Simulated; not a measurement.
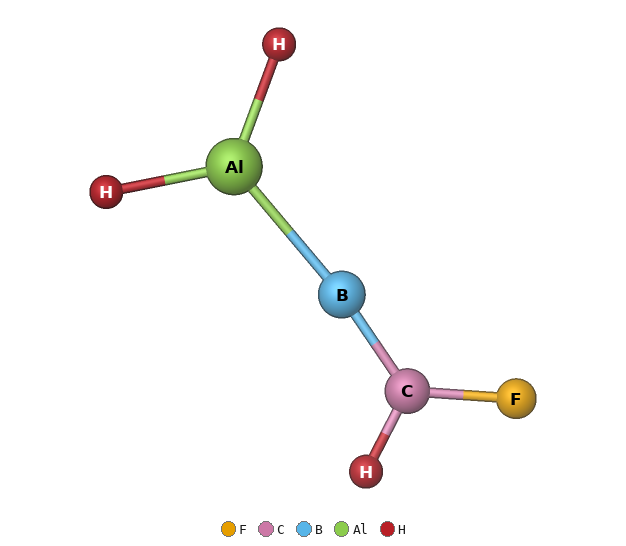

All atoms lie in one plane, which faces the viewer. The geometry was computed by an optimisation with PBE-D4/def2-SVP. No frequency run is at hand to confirm it as a minimum.

**List the symmetry elements and name the point group.**

It has 1 mirror plane, so the point group is Cs. The group has 2 operations. The geometry is achiral, and symmetry allows a dipole moment.

Run time: the calculation behind this (7 atoms in its input) took 8 s on 2 threads of Arm Neoverse V2. The host was shared with other jobs. The program was a development build.
